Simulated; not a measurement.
Geometry relaxation of CClF2Si

CClF2Si, multiplicity 2, computed with r2SCAN/def2-SVP, UKS.

Figures and captions count atoms from 1; the log counts them from 0 in places.

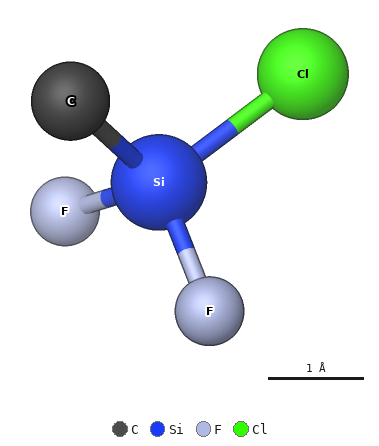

**Figure 1.** The starting structure (ball-and-stick view, seen at a tilt). Bond lengths as drawn: Cl–Si 2.00 Å, C–Si 1.83 Å and F–Si 1.57 Å.

Input file
```yaml
crystal:
  periodic: [false, false, false]
  atoms:
    - {symbol: C, position_ang: [1.030100, -0.609300, 0.540000]}
    - {symbol: Si, position_ang: [-0.394400, 0.176700, -0.290300]}
    - {symbol: F, position_ang: [-1.487900, -0.920300, -0.527700]}
    - {symbol: F, position_ang: [0.087600, 0.719200, -1.679000]}
    - {symbol: Cl, position_ang: [-1.118900, 1.661900, 0.833400]}
basis:
  gaussian:
    orbitals: def2-SVP
magnetization:
  spin_polarized: true
  initial_magnetization: 1
hamiltonian:
  xc: {name: r2SCAN}
relax: {}
```

Run on 1 thread of Arm Neoverse V2, 24 GiB of memory available, shared host.

Launched with:
```bash
dft run input.yaml --threads 1 --pin off --max-ram 3480MiB --events-out events.jsonl --progress --plain --runs-dir runs
```

Output
```
The last accepted step is kept in runs//last_step.txt (removed where the run ends without a failure and the disk answers)
Functional definition: r2SCAN
  name "r2SCAN"
  parameter k0 = 0.174
  parameter k1 = 0.065
  parameter a1 = 4.9479
  exchange = r2scan_x(k0 = k0, k1 = k1, a1 = a1)
  correlation = r2scan_c
845 factors; their error is unknown
mean field evaluation 1: about -26850.6746 eV, gradient 2.9e1 eV
mean field evaluation 2: about -26845.4877 eV, gradient 5.0e1 eV
mean field evaluation 4: about -26853.5365 eV, gradient 1.6e0 eV
mean field evaluation 8: about -26853.5527 eV, gradient 1.4e-1 eV
mean field evaluation 16: about -26853.8976 eV, gradient 2.1e-5 eV
mean field evaluation 32: about -26853.8976 eV, gradient 2.1e-8 eV
mean field evaluation 64: about -26853.8902 eV, gradient 5.3e-1 eV
mean field -26853.89761230 eV, -986.8625350265 hartree, gradient 2.1e-8 eV, S^2 1.465665; 6 other end points of the search recorded, 0 dependent functions left out
the calculation of the forces begins
reference -26853.89761935 eV, -986.8625352855 hartree; 28, 27 occupied and 50, 51 virtual orbitals, 845 factors
relax step   1: F+E_penalty+E_count = -26853.89761230 eV  Δ(F+E_penalty+E_count) = +0.000e0 eV  max|allowed force component| = 1.514e0 eV/Å  Δτ_max = 0.0000 Å  (348 SCF iters, accepted)
these checks for a lower state are left out or cut short: starts, cluster_reference, orbital_swaps, neighbouring_geometries, increment
845 factors; their error is unknown
mean field evaluation 96: about -26853.9916 eV, gradient 5.2e-8 eV
mean field -26853.99164377 eV, -986.8659906191 hartree, gradient 1.5e-7 eV, S^2 1.441819; 1 other end points of the search recorded, 0 dependent functions left out
the calculation of the forces begins
reference -26853.99165082 eV, -986.8659908784 hartree; 28, 27 occupied and 50, 51 virtual orbitals, 845 factors
relax step   2: F+E_penalty+E_count = -26853.99164377 eV  Δ(F+E_penalty+E_count) = -9.403e-2 eV  max|allowed force component| = 7.902e-1 eV/Å  Δτ_max = 0.0451 Å  (173 SCF iters, accepted)
these checks for a lower state are left out or cut short: starts, cluster_reference, orbital_swaps, neighbouring_geometries, increment
845 factors; their error is unknown
mean field evaluation 128: about -26854.0249 eV, gradient 7.7e-7 eV
mean field -26854.02491722 eV, -986.8672133961 hartree, gradient 2.1e-7 eV, S^2 1.405519; 1 other end points of the search recorded, 0 dependent functions left out
the calculation of the forces begins
reference -26854.02492427 eV, -986.8672136551 hartree; 28, 27 occupied and 50, 51 virtual orbitals, 845 factors
relax step   3: F+E_penalty+E_count = -26854.02491722 eV  Δ(F+E_penalty+E_count) = -3.327e-2 eV  max|allowed force component| = 1.179e-1 eV/Å  Δτ_max = 0.0668 Å  (213 SCF iters, accepted)
these checks for a lower state are left out or cut short: starts, cluster_reference, orbital_swaps, neighbouring_geometries, increment
845 factors; their error is unknown
mean field evaluation 160: about -26854.0266 eV, gradient 6.9e-8 eV
mean field -26854.02664520 eV, -986.8672768979 hartree, gradient 3.0e-7 eV, S^2 1.401313; 1 other end points of the search recorded, 0 dependent functions left out
the calculation of the forces begins
reference -26854.02665225 eV, -986.8672771570 hartree; 28, 27 occupied and 50, 51 virtual orbitals, 845 factors
relax step   4: F+E_penalty+E_count = -26854.02664520 eV  Δ(F+E_penalty+E_count) = -1.728e-3 eV  max|allowed force component| = 6.019e-2 eV/Å  Δτ_max = 0.0151 Å  (160 SCF iters, accepted)
these checks for a lower state are left out or cut short: starts, cluster_reference, orbital_swaps, neighbouring_geometries, increment
845 factors; their error is unknown
mean field evaluation 192: about -26854.0895 eV, gradient 3.9e-3 eV
mean field -26854.02735655 eV, -986.8673030397 hartree, gradient 2.8e-7 eV, S^2 1.398795; 1 other end points of the search recorded, 0 dependent functions left out
the calculation of the forces begins
reference -26854.02736360 eV, -986.8673032987 hartree; 28, 27 occupied and 50, 51 virtual orbitals, 845 factors
relax step   5: F+E_penalty+E_count = -26854.02735655 eV  Δ(F+E_penalty+E_count) = -7.114e-4 eV  max|allowed force component| = 3.366e-2 eV/Å  Δτ_max = 0.0113 Å  (162 SCF iters, accepted)
these checks for a lower state are left out or cut short: starts, cluster_reference, orbital_swaps, neighbouring_geometries, increment
845 factors; their error is unknown
mean field -26854.02741368 eV, -986.8673051391 hartree, gradient 8.0e-6 eV, S^2 1.399215; 1 other end points of the search recorded, 0 dependent functions left out
the calculation of the forces begins
reference -26854.02742073 eV, -986.8673053982 hartree; 28, 27 occupied and 50, 51 virtual orbitals, 845 factors
relax step   6: F+E_penalty+E_count = -26854.02741368 eV  Δ(F+E_penalty+E_count) = -5.713e-5 eV  max|allowed force component| = 3.466e-3 eV/Å  Δτ_max = 0.0019 Å  (94 SCF iters, accepted)
845 factors; their error is unknown
mean field evaluation 224: about -26853.7585 eV, gradient 1.9e0 eV
```

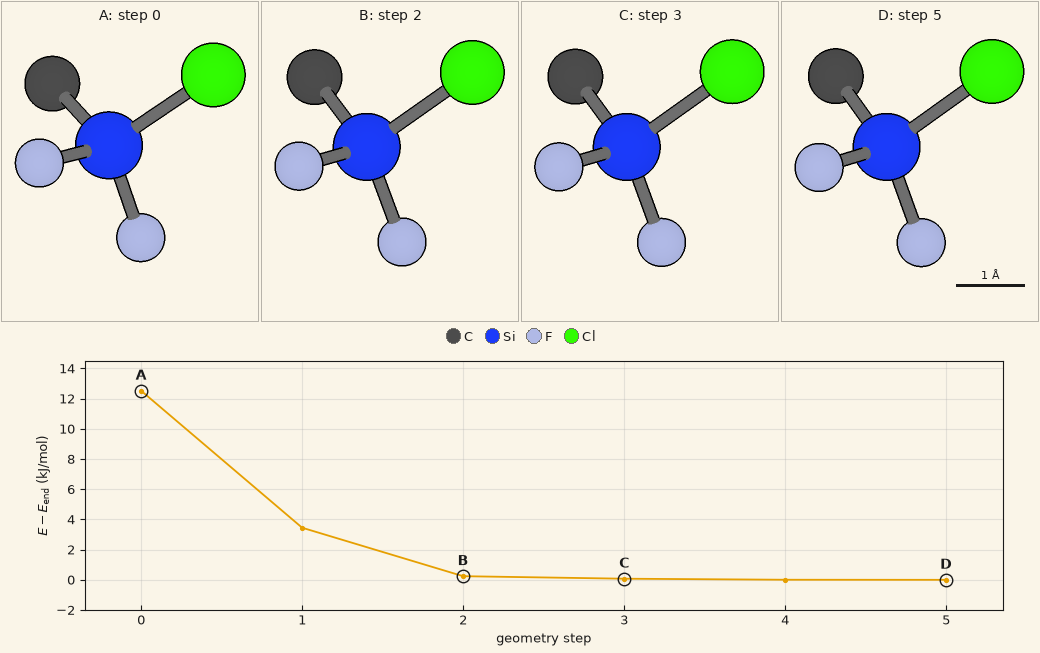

**Figure 2.** Frames of the relaxation (ball-and-stick view, seen at a tilt) above the curves, on which the letters mark them (the first geometry is step 0 here and step 1 in the log).

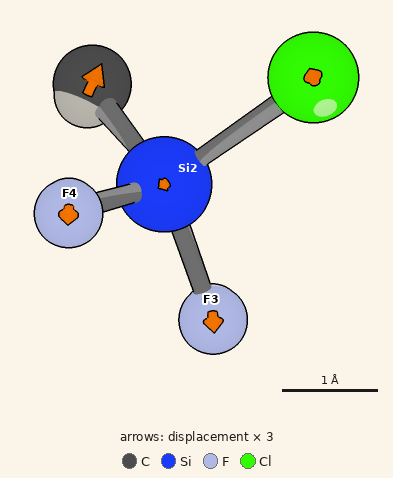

**Figure 3.** Start (faint) and end (solid) with the displacements as orange arrows, magnified 3 times (ball-and-stick view, seen at a tilt). The two geometries are laid on each other by the best rigid fit. After 5 geometry steps the energy has fallen by 12.5 kJ/mol. Largest force component: 1.5 eV/Å at the start, 0.0035 eV/Å at the end. The largest move after the best rigid fit is that of C1, 0.13 Å. By element the largest moves are C 0.13 Å, F 0.08 Å, Cl 0.08 Å, Si 0.04 Å. Distances before and after: C1–Si2 1.827 → 1.869 Å, Si2–Cl5 1.998 → 2.038 Å, Si2–F3 1.567 → 1.605 Å. Among the angles that change: C1–Si2–Cl5 110.3° → 103.3°, C1–Si2–F3 108.2° → 113.4°, F3–Si2–F4 108.8° → 106.2°. (Atoms are counted from 1 in the order of the input.)

```
mean field -26854.02741368 eV, -986.8673051391 hartree, gradient 8.0e-6 eV, S^2 1.399215; 5 other end points of the search recorded, 0 dependent functions left out
the calculation of the forces begins
reference -26854.02742073 eV, -986.8673053982 hartree; 28, 27 occupied and 50, 51 virtual orbitals, 845 factors
Total energy: -26854.02742073 eV, -986.8673053982 hartree
Atom 0 at     1.058693    -0.557986     0.652145 Å, force     0.000575    -0.000183     0.000529 eV/Å
Atom 1 at    -0.378419     0.143445    -0.315639 Å, force     0.000719    -0.003107    -0.003466 eV/Å
Atom 2 at    -1.543544    -0.925686    -0.591681 Å, force     0.000204     0.001701     0.001324 eV/Å
Atom 3 at     0.043067     0.725358    -1.751078 Å, force    -0.000564     0.000892     0.001881 eV/Å
Atom 4 at    -1.063297     1.643069     0.882653 Å, force    -0.000933     0.000697    -0.000267 eV/Å
Dipole moment:    -0.022553     0.056412     0.049473 e Å
```

Trajectory as extended XYZ (Å, eV, eV/Å), 6 frames, from step=1 to step=6
```
5
Properties=species:S:1:pos:R:3:forces:R:3 step=1 energy=-26853.89761
C     1.0301   -0.6093    0.5400    0.7485  -0.2860   0.6169
Si   -0.3944    0.1767   -0.2903    0.5307   0.0619   0.8244
F    -1.4879   -0.9203   -0.5277   -1.2631  -0.9809  -0.3954
F     0.0876    0.7192   -1.6790    0.2631   0.6077  -1.5141
Cl   -1.1189    1.6619    0.8334   -0.2792   0.5973   0.4682
5
Properties=species:S:1:pos:R:3:forces:R:3 step=2 energy=-26853.99164
C     1.0540   -0.6056    0.5780    0.3007  -0.0798   0.2977
Si   -0.3845    0.1595   -0.3012    0.2004   0.3077   0.7180
F    -1.5130   -0.9249   -0.5460   -0.6439  -0.4885  -0.2434
F     0.0751    0.7278   -1.7065    0.1016   0.2875  -0.7902
Cl   -1.1151    1.6714    0.8521    0.0412  -0.0269   0.0179
5
Properties=species:S:1:pos:R:3:forces:R:3 step=3 energy=-26854.02492
C     1.0657   -0.5757    0.6366   -0.0641   0.0451  -0.0236
Si   -0.3800    0.1454   -0.3150    0.0818   0.0040   0.1179
F    -1.5450   -0.9285   -0.5719    0.0196   0.0193  -0.0836
F     0.0560    0.7376   -1.7418   -0.0573  -0.0609  -0.0275
Cl   -1.0802    1.6494    0.8685    0.0200  -0.0074   0.0169
5
Properties=species:S:1:pos:R:3:forces:R:3 step=4 energy=-26854.02665
C     1.0605   -0.5650    0.6447   -0.0386   0.0261  -0.0158
Si   -0.3812    0.1457   -0.3163    0.0602  -0.0215   0.0515
F    -1.5440   -0.9298   -0.5828    0.0254   0.0500  -0.0372
F     0.0512    0.7302   -1.7485   -0.0546  -0.0333   0.0213
Cl   -1.0699    1.6471    0.8793    0.0076  -0.0212  -0.0198
5
Properties=species:S:1:pos:R:3:forces:R:3 step=5 energy=-26854.02736
C     1.0598   -0.5581    0.6536    0.0001  -0.0013  -0.0017
Si   -0.3770    0.1423   -0.3152   -0.0337   0.0112  -0.0303
F    -1.5445   -0.9247   -0.5924    0.0211   0.0056   0.0095
F     0.0416    0.7259   -1.7515    0.0058  -0.0104   0.0208
Cl   -1.0634    1.6427    0.8820    0.0066  -0.0051   0.0018
5
Properties=species:S:1:pos:R:3:forces:R:3 step=6 energy=-26854.02741
C     1.0587   -0.5580    0.6521    0.0006  -0.0002   0.0005
Si   -0.3784    0.1434   -0.3156    0.0007  -0.0031  -0.0035
F    -1.5435   -0.9257   -0.5917    0.0002   0.0017   0.0013
F     0.0431    0.7254   -1.7511   -0.0006   0.0009   0.0019
Cl   -1.0633    1.6431    0.8827   -0.0009   0.0007  -0.0003
```

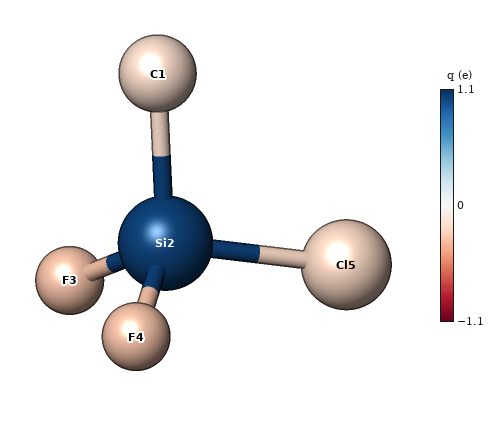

**Figure 4.** Mulliken charges, as the colour of each atom (ball-and-stick view, seen at a tilt; atoms are numbered from 1 in the order of the input). By element: C −0.19, Si +1.02, F −0.31 and Cl −0.22 e.

Results in brief

- outcome: converged
- total energy: −986.867305 hartree
- basis functions: 78
- largest force: 0.005 eV/Å
- ⟨S²⟩: 1.399
- SCF solution under orbital rotations: stable
- dipole moment: 0.38 D
- wall time: 7.2 min
- peak memory: 0.21 GiB

Notes

⟨S²⟩ is 1.40 against 0.75 for a pure state: the solution is spin-contaminated.
